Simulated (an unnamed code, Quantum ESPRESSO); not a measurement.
# Work function of Rh(100), 5 layers, one monolayer of S on top sites, part 2 of 5

Aim: the work function of each face of Rh(100), 5 layers, one monolayer of S on top sites, and how it moves with functional, pseudopotentials and boundary condition.

Quantum ESPRESSO 7.5; plane-wave DFT, PBE, GBRV ultrasoft pseudopotentials; geometry and cross-check by the unnamed code with PAW datasets.

So far. Step 2 (Geometry from the unnamed code): The relaxation lowers the energy by 36 meV an atom. Held were the atoms numbered 1, 2 and 3; the forces quoted are those on the free ones.

## (3) Ground state

The two faces differ, so the slab has a dipole. tefield with eamp = 0 and dipfield cancel the false field of the periodic images; the ramp (emaxpos, eopreg) must lie in the vacuum. pw.x drops all symmetry for this, which costs k-points.

Level of this step: plane-wave DFT, PBE, GBRV ultrasoft pseudopotentials (Quantum ESPRESSO 7.5).

Contents of scf.in:

```
&control
  prefix = 'scf'
  outdir = './out'
  pseudo_dir = './pseudo'
  calculation = 'scf'
  tprnfor = .true.
  tefield = .true.
  dipfield = .true.
/
&system
  ibrav = 0
  nat = 6
  ntyp = 2
  ecutwfc = 40
  ecutrho = 200
  occupations = 'smearing'
  smearing = 'mv'
  degauss = 0.02
  edir = 3
  emaxpos = 0.97
  eopreg = 0.04
  eamp = 0.0
/
&electrons
  conv_thr = 1e-07
  mixing_beta = 0.4
  electron_maxstep = 120
  mixing_mode = 'local-TF'
/
ATOMIC_SPECIES
  Rh  102.9055  rh_pbe_v1.4.uspp.F.UPF
  S   32.0600  s_pbe_v1.4.uspp.F.UPF
CELL_PARAMETERS angstrom
  2.68700576850000 0.00000000000000 0.00000000000000
  0.00000000000000 2.68700576850000 0.00000000000000
  0.00000000000000 0.00000000000000 26.60000000000000
ATOMIC_POSITIONS crystal
  Rh  0.000000000000 0.000000000000 0.312030075200
  Rh  0.500000000000 0.500000000000 0.383458646600
  Rh  0.000000000000 0.000000000000 0.454887218000
  Rh  0.500000000000 0.500000000000 0.527837344329
  Rh  0.000000000000 0.000000000000 0.600798908915
  S   0.000000000000 0.000000000000 0.683995322246
K_POINTS automatic
  10 10 1 0 0 0
```

Launch:

```console
> OMP_NUM_THREADS=1 mpirun -n 4 pw.x -nk 4 -in scf.in > scf.out
```

The program printed:

```text
Program PWSCF v.7.5 starts
[citation notice left out]

     Parallel version (MPI & OpenMP), running on       4 processor cores
     Number of MPI processes:                 4
     Threads/MPI process:                     1

     MPI processes distributed on     1 nodes
[...]
Current dimensions of program PWSCF are:
     Max number of different atomic species (ntypx) = 10
     Max number of k-points (npk) =  40000
     Max angular momentum in pseudopotentials (lmaxx) =  4
     Presently no symmetry can be used with electric field

     K-points division:     npool     =       4
     Subspace diagonalization in iterative solution of the eigenvalue problem:
     a serial algorithm will be used

     G-vector sticks info
     --------------------
     sticks:   dense  smooth     PW     G-vecs:    dense   smooth      PW
     Sum         421     333    101                62047    44311    8087

     Using Slab Decomposition

     bravais-lattice index     =            0
     lattice parameter (alat)  =       5.0777  a.u.
     unit-cell volume          =    1296.0311 (a.u.)^3
     number of atoms/cell      =            6
     number of atomic types    =            2
     number of electrons       =        81.00
     number of Kohn-Sham states=           49
     kinetic-energy cutoff     =      40.0000  Ry
     charge density cutoff     =     200.0000  Ry
     scf convergence threshold =      1.0E-07
     mixing beta               =       0.4000
     number of iterations used =            8  local-TF  mixing
     Exchange-correlation=  SLA  PW   PBX  PBC
                           (   1   4   3   4   0   0   0)

     celldm(1)=   5.077705  celldm(2)=   0.000000  celldm(3)=   0.000000
     celldm(4)=   0.000000  celldm(5)=   0.000000  celldm(6)=   0.000000

     crystal axes: (cart. coord. in units of alat)
               a(1) = (   1.000000   0.000000   0.000000 )
               a(2) = (   0.000000   1.000000   0.000000 )
               a(3) = (   0.000000   0.000000   9.899495 )

     reciprocal axes: (cart. coord. in units 2 pi/alat)
               b(1) = (  1.000000  0.000000  0.000000 )
               b(2) = (  0.000000  1.000000  0.000000 )
               b(3) = (  0.000000  0.000000  0.101015 )

     PseudoPot. # 1 for Rh read from file:
     ./pseudo/rh_pbe_v1.4.uspp.F.UPF
     Pseudo is Ultrasoft + core correction, Zval = 15.0
     Generated by new atomic code, or converted to UPF format
     Using radial grid of  969 points,  7 beta functions with:
                l(1) =   0
                l(2) =   0
                l(3) =   1
                l(4) =   1
                l(5) =   2
                l(6) =   2
                l(7) =   2
     Q(r) pseudized with  8 coefficients,  rinner =    1.200   1.200   1.200
                                                       1.200   1.200

     PseudoPot. # 2 for S  read from file:
     ./pseudo/s_pbe_v1.4.uspp.F.UPF
     Pseudo is Ultrasoft + core correction, Zval =  6.0
     Generated by new atomic code, or converted to UPF format
     Using radial grid of  907 points,  6 beta functions with:
                l(1) =   0
                l(2) =   0
                l(3) =   1
                l(4) =   1
                l(5) =   2
                l(6) =   2
     Q(r) pseudized with  8 coefficients,  rinner =    1.300   1.300   1.300
                                                       1.300   1.300

     atomic species   valence    mass     pseudopotential
     Rh               15.00   102.90550     Rh( 1.00)
     S                 6.00    32.06000     S ( 1.00)

     No symmetry found

   Cartesian axes

     site n.     atom                  positions (alat units)
         1        Rh     tau(   1) = (   0.0000000   0.0000000   3.0889401  )
         2        Rh     tau(   2) = (   0.5000000   0.5000000   3.7960469  )
         3        Rh     tau(   3) = (   0.0000000   0.0000000   4.5031537  )
         4        Rh     tau(   4) = (   0.5000000   0.5000000   5.2253231  )
         5        Rh     tau(   5) = (   0.0000000   0.0000000   5.9476058  )
         6        S      tau(   6) = (   0.0000000   0.0000000   6.7712082  )

     number of k points=    52  Marzari-Vanderbilt smearing, width (Ry)=  0.0200
                       cart. coord. in units 2pi/alat
        k(    1) = (   0.0000000   0.0000000   0.0000000), wk =   0.0200000
        k(    2) = (   0.0000000   0.1000000   0.0000000), wk =   0.0400000
        k(    3) = (   0.0000000   0.2000000   0.0000000), wk =   0.0400000
        k(    4) = (   0.0000000   0.3000000   0.0000000), wk =   0.0400000
        k(    5) = (   0.0000000   0.4000000   0.0000000), wk =   0.0400000
        k(    6) = (   0.0000000  -0.5000000   0.0000000), wk =   0.0200000
        k(    7) = (   0.1000000   0.0000000   0.0000000), wk =   0.0400000
        k(    8) = (   0.1000000   0.1000000   0.0000000), wk =   0.0400000
        k(    9) = (   0.1000000   0.2000000   0.0000000), wk =   0.0400000
        k(   10) = (   0.1000000   0.3000000   0.0000000), wk =   0.0400000
[...]
k(   52) = (  -0.5000000  -0.5000000   0.0000000), wk =   0.0200000

     Dense  grid:    62047 G-vectors     FFT dimensions: (  24,  24, 240)

     Smooth grid:    44311 G-vectors     FFT dimensions: (  24,  24, 216)

     Initial potential from superposition of free atoms

     starting charge      78.4995, renormalised to      81.0000

     negative rho (up, down):  2.855E-01 0.000E+00

     Adding external electric field

     Computed dipole along edir(3) :
        Dipole               -2.1919 Ry au,         -5.5712 Debye
        Dipole field         -0.0213 Ry au,

        Potential amp.        2.0511 Ry
        Total length         48.2560 bohr

     Starting wfcs are   64 randomized atomic wfcs

     Self-consistent Calculation

     iteration #  1     ecut=    40.00 Ry     beta= 0.40
     Davidson diagonalization with overlap
     ethr =  1.00E-02,  avg # of iterations =  9.4

     negative rho (up, down):  5.095E-01 0.000E+00

     Adding external electric field

     Computed dipole along edir(3) :
        Dipole                7.8339 Ry au,         19.9118 Debye
        Dipole field          0.0760 Ry au,

        Potential amp.       -7.3308 Ry
        Total length         48.2560 bohr

[...]
total energy              =    -879.99239371 Ry
     estimated scf accuracy    <       0.00002961 Ry

     iteration # 89     ecut=    40.00 Ry     beta= 0.40
[...]
negative rho (up, down):  2.948E-01 0.000E+00

[...]
Dipole               -0.0042 Ry au,         -0.0106 Debye
[...]
total energy              =    -879.99239268 Ry
     estimated scf accuracy    <       0.00005937 Ry

     iteration # 90     ecut=    40.00 Ry     beta= 0.40
[...]
negative rho (up, down):  2.948E-01 0.000E+00

[...]
Dipole               -0.0039 Ry au,         -0.0098 Debye
[...]
total energy              =    -879.99239200 Ry
     estimated scf accuracy    <       0.00008087 Ry

     iteration # 91     ecut=    40.00 Ry     beta= 0.40
[...]
negative rho (up, down):  2.947E-01 0.000E+00

[...]
Dipole               -0.0034 Ry au,         -0.0087 Debye
[...]
total energy              =    -879.99239159 Ry
     estimated scf accuracy    <       0.00000089 Ry

     iteration # 92     ecut=    40.00 Ry     beta= 0.40
[...]
negative rho (up, down):  2.946E-01 0.000E+00

[...]
Dipole               -0.0031 Ry au,         -0.0080 Debye
[...]
total energy              =    -879.99239160 Ry
     estimated scf accuracy    <       0.00002640 Ry

     iteration # 93     ecut=    40.00 Ry     beta= 0.40
[...]
negative rho (up, down):  2.946E-01 0.000E+00

[...]
Dipole               -0.0029 Ry au,         -0.0074 Debye
[...]
total energy              =    -879.99239154 Ry
     estimated scf accuracy    <       0.00000762 Ry

     iteration # 94     ecut=    40.00 Ry     beta= 0.40
[...]
negative rho (up, down):  2.946E-01 0.000E+00

[...]
Dipole               -0.0026 Ry au,         -0.0066 Debye
[...]
total energy              =    -879.99239150 Ry
     estimated scf accuracy    <       0.00000111 Ry

     iteration # 95     ecut=    40.00 Ry     beta= 0.40
[...]
negative rho (up, down):  2.946E-01 0.000E+00

[...]
Dipole               -0.0021 Ry au,         -0.0052 Debye
[...]
End of self-consistent calculation

          k = 0.0000 0.0000 0.0000 (  5501 PWs)   bands (ev):

   -41.4307 -41.2742 -41.0845 -41.0587 -41.0587 -40.9425 -40.9425 -40.8677
   -40.8491 -40.8491 -40.6215 -40.6215 -40.4302 -40.4095 -40.4095  -9.4004
    -1.9352  -0.9097  -0.4756  -0.1125   0.2150   0.3181   0.4777   0.6498
     1.2090   1.9182   2.3387   2.7906   2.7906   3.4364   3.4364   3.8562
     4.1579   4.3618   4.3618   4.3980   4.7609   5.1470   5.3939   5.3939
     5.5843   5.8193   5.9781   6.1385   6.2312   6.2312   7.7179   7.7787
     7.7787

          k = 0.0000 0.1000 0.0000 (  5505 PWs)   bands (ev):

   -41.4185 -41.2774 -41.1298 -41.0604 -41.0513 -40.9794 -40.9394 -40.8902
   -40.8571 -40.8479 -40.6552 -40.6197 -40.4463 -40.4258 -40.4071  -9.2520
    -1.6851  -0.7107  -0.3050   0.0682   0.3801   0.4606   0.6296   0.8115
     1.3524   2.0038   2.4560   2.7083   2.8530   3.1484   3.4082   3.4820
     4.0210   4.1651   4.3779   4.4975   4.6906   4.9934   5.0375   5.2127
     5.4219   5.6840   5.8034   5.9974   6.3185   6.5712   6.9990   7.8626
     8.6796

          k = 0.0000 0.2000 0.0000 (  5486 PWs)   bands (ev):

   -41.3919 -41.3033 -41.2120 -41.1053 -41.0597 -41.0307 -40.9320 -40.9283
   -40.8937 -40.8453 -40.7342 -40.6151 -40.5371 -40.4191 -40.4009  -8.8246
    -1.0286  -0.2994   0.0148   0.5370   0.6261   0.7055   0.9111   1.4655
     2.0437   2.2389   2.4342   2.7425   2.8211   2.8668   3.0004   3.2882
     3.3791   3.7775   4.0030   4.3265   4.6210   4.6815   4.7079   4.9797
     5.0206   5.4026   5.5938   6.0581   6.0583   6.2688   7.9379   8.0931
     9.9635

          k = 0.0000 0.3000 0.0000 (  5506 PWs)   bands (ev):

   -41.3994 -41.3792 -41.2570 -41.2072 -41.0952 -41.0021 -40.9778 -40.9468
   -40.9258 -40.8424 -40.8075 -40.6433 -40.6095 -40.4126 -40.3932  -8.1870
    -0.3119  -0.1097   0.2225   0.6754   0.8387   0.9667   1.1123   1.5568
     2.1534   2.4068   2.6640   2.9542   3.0104   3.0419   3.0714   3.1829
     3.2416   3.5395   3.8182   3.8209   4.2545   4.4624   4.6381   5.1634
     5.1648   5.3958   5.6396   6.0256   6.1176   6.6608   8.4113   8.8715
    11.0762

          k = 0.0000 0.4000 0.0000 (  5546 PWs)   bands (ev):

   -41.4585 -41.4558 -41.3242 -41.2115 -41.1023 -41.0560 -40.9726 -40.9657
   -40.9271 -40.8536 -40.8400 -40.7226 -40.6051 -40.4086 -40.3870  -7.5194
    -0.5486  -0.1415  -0.0585   0.5920   0.7414   1.2168   1.2950   1.9969
     2.2194   2.3264   2.5132   2.7623   2.8154   2.8362   3.1363   3.3947
     3.4187   3.5606   4.1400   4.1727   4.5499   4.9359   5.2085   5.3029
     5.5527   5.8884   6.0395   6.1433   6.6957   7.0530   8.7056   9.1553
    10.5468

          k = 0.0000-0.5000 0.0000 (  5566 PWs)   bands (ev):

   -41.4880 -41.4853 -41.3616 -41.1943 -41.1035 -41.0895 -40.9708 -40.9553
   -40.9338 -40.8715 -40.8390 -40.7508 -40.6034 -40.4073 -40.3846  -7.2008
    -1.0603  -0.1920  -0.1563   0.6766   0.6934   1.3872   1.6066   2.1073
     2.1495   2.2809   2.3677   2.6262   2.7178   2.7457   3.2910   3.2921
     3.5107   3.5283   4.0479   4.6482   4.7088   5.0863   5.3016   5.3557
     5.8998   5.9793   6.3621   6.8280   7.8836   8.0006   8.5253   8.5258
     8.8291

[...]
the Fermi energy is     5.5238 ev

!    total energy              =    -879.99239153 Ry
     estimated scf accuracy    <       0.00000007 Ry
     smearing contrib. (-TS)   =      -0.00007071 Ry
     internal energy E=F+TS    =    -879.99232082 Ry

     The total energy is F=E-TS. E is the sum of the following terms:
     one-electron contribution =   -9781.46102108 Ry
     hartree contribution      =    4918.55973786 Ry
     xc contribution           =    -157.98766785 Ry
     ewald contribution        =    4140.89663020 Ry
     electric field correction =       0.00000004 Ry

     convergence has been achieved in  95 iterations

     negative rho (up, down):  2.946E-01 0.000E+00

     Forces acting on atoms (cartesian axes, Ry/au):

     atom    1 type  1   force =     0.00000022    0.00000034    0.01148180
     atom    2 type  1   force =     0.00000026   -0.00000012   -0.02154649
     atom    3 type  1   force =    -0.00000017    0.00000025    0.00961461
     atom    4 type  1   force =     0.00000003   -0.00000020    0.00160303
     atom    5 type  1   force =    -0.00000014   -0.00000022   -0.00184670
     atom    6 type  2   force =    -0.00000020   -0.00000006    0.00069374

     Total force =     0.026363     Total SCF correction =     0.001603

[...]
=------------------------------------------------------------------------------=
   JOB DONE.
=------------------------------------------------------------------------------=
[key lines of the parts left out:]
Dipole field         -0.0000 Ry au,
```

Hardware: 4 MPI ranks of Arm Neoverse V2, shared host.

Numbers from this step:

- free energy: -11972.9064 eV
- Fermi energy: 5.524 eV
- dipole along the normal: -0.001083 e·Å

The run needed 95 iterations to bring the estimated error under 1e-07 Ry; the largest force on any atom, held or free, is 0.55 eV/Å.

## (4) Electrostatic potential

plot_num = 11 writes the bare and Hartree potential. It leaves out exchange and correlation, which fade slowly, so it flattens close to the surface.

Contents of pot.in:

```
&inputpp
  prefix = 'scf'
  outdir = './out'
  filplot = 'pot.dat'
  plot_num = 11
/
```

Launch:

```console
> OMP_NUM_THREADS=1 mpirun -n 4 pp.x -in pot.in > pot.out
```

The program printed:

```text
[banner, memory and clock lines left out]
Program POST-PROC v.7.5 starts

          URL

     ./out/scf.save/

     IMPORTANT: XC functional enforced from input :
     Exchange-correlation= PBE
                           (   1   4   3   4   0   0   0)
     Any further DFT definition will be discarded
     Please, verify this is what you really want

     negative rho (up, down):  2.946E-01 0.000E+00

     Adding external electric field

     Computed dipole along edir(3) :
        Dipole               -0.0021 Ry au,         -0.0052 Debye
        Dipole field         -0.0000 Ry au,

        Potential amp.        0.0019 Ry
        Total length         48.2560 bohr

     Calling punch_plot, plot_num =  11

     Adding external electric field

     Computed dipole along edir(3) :
        Dipole               -0.0021 Ry au,         -0.0052 Debye
        Dipole field         -0.0000 Ry au,

        Potential amp.        0.0019 Ry
        Total length         48.2560 bohr

     Writing data to file  pot.dat
     Message from routine chdens:
     namelist plot not found or invalid, exiting
```

This step gave:

* work function of the upper face: 5.113 eV
* slope of the potential above: 6.77e-5 eV/Å
* upper vacuum line continued to the top atoms, over the Fermi level: 5.113 eV
* work function of the lower face: 5.086 eV
* slope of the potential below: -1.69e-4 eV/Å
* lower vacuum line continued to the bottom atoms, over the Fermi level: 5.085 eV

The potential energy, planar mean oscillates, so the rows of the table below give means over windows of 1.94 Å about each position, cut where the curve ends. Its maxima inside the range that stand out by 2 % of the span (Å: eV): 9.2: -3.13, 11.2: -3.41, 13.1: -2.74, 15.0: -2.92, 17.2: 1.11. Its minima: 8.3: -15.6, 10.2: -16.0, 12.1: -16.0, 14.1: -15.9, 16.0: -15.8, 18.2: -17.4.

Electrostatic potential energy of an electron, with the sawtooth; zero at the Fermi level. Table of potential energy, planar mean by z; means over each step:

```csv
z (Å),"potential energy, planar mean (eV)"
0.97,5.09
2.91,5.09
4.85,5.07
6.79,2.42
8.73,-9.57
10.67,-9.95
12.61,-9.68
14.55,-9.62
16.49,-7.50
18.43,-7.30
20.37,4.91
22.31,5.11
24.25,5.11
26.19,5.11
```

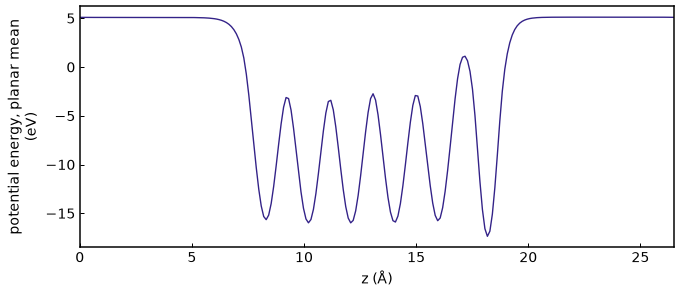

Potential energy, planar mean, plotted against z.

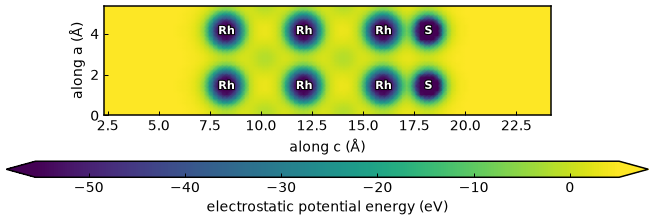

Electrostatic potential energy in the ca plane at fractional y = 0.000, with atoms of Rh and S within 0.2 Å of it. With pseudopotentials it is smooth inside the atoms' cores, unlike the true potential. The map starts off the cell's origin, so that atoms lie inside it. The far vacuum is left out of the map.

The vacuum is flat to 0.2 meV/Å, so its level is well defined. Inside the slab the curve depends on the local part of the pseudopotentials; only the vacuum level has a meaning of its own.

## (5) Planar and running averages

A running mean over one period damps the atomic wiggles and leaves the mean of this pseudopotential's potential.

Contents of avg.in:

```
1
pot.dat
1.0
560
3
3.5904796368
```

Launch:

```console
> OMP_NUM_THREADS=1 average.x < avg.in > avg.out
```

The program printed:

```text
[banner, memory and clock lines left out]
Program AVERAGE v.7.5 starts

          URL

     Reading header from file  pot.dat
     Reading data from file  pot.dat
     Output written to file avg.dat

[...]
```

Read from the output:

| Property | Result |
| --- | --- |
| average.x's running mean inside the slab, on the run's own zero | -4.430 eV |
| mean potential by an exact Fourier window inside the slab, on the run's own zero | -4.428 eV |

The potential energy (planar mean) oscillates, so the rows of the table below give means over windows of 1.95 Å about each position, cut where the curve ends. Its maxima inside the range that stand out by 2 % of the span (Å: eV): 9.3: -3.04, 11.2: -3.33, 13.1: -2.74, 15.1: -2.90, 17.1: 1.14. Its minima: 8.3: -15.6, 10.2: -15.9, 12.1: -16.0, 14.1: -15.9, 16.0: -15.8, 18.1: -17.3.

Electrostatic potential energy of an electron, with the sawtooth; zero at the Fermi level; window 1.9000 Å. Potential energy against z; means over each step:

```csv
z (Å),planar mean (eV),running mean (eV)
0.97,5.09,5.09
2.92,5.09,5.09
4.87,5.07,5.05
6.82,2.16,0.944
8.77,-9.60,-9.30
10.72,-10.0,-9.94
12.67,-9.67,-9.69
14.62,-9.63,-9.60
16.57,-7.11,-7.48
18.52,-6.96,-5.37
20.47,4.97,4.63
22.42,5.11,5.11
24.38,5.11,5.11
26.32,5.11,5.11
```

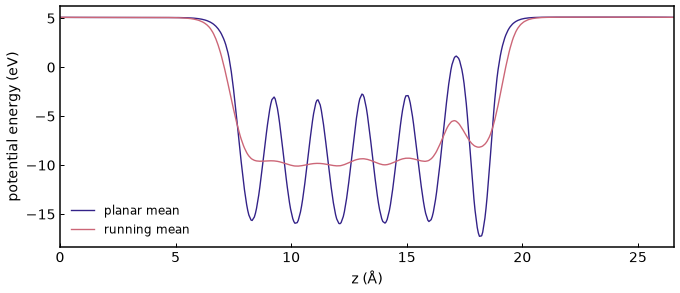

Potential energy against z.

Where the running mean is not flat inside, average.x's window, rounded to the grid, doesn't match the spacings there.

(Continued in part 3 of 5.)

[Logs are printed without paths, hosts, clocks, repeated set-up lines and the standing remarks that a program may print on its own settings, such as how far it seeks lower states.]

[Hosts, paths, dates, database ids (printed as entryN), source tags and the programs' standing remarks are cut or masked in the printed files.]

[Maps of the electrostatic potential energy from the unnamed code leave out the sawtooth potential of an applied field or a dipole correction, so their vacuum need not be flat; planar profiles and work functions include it.]
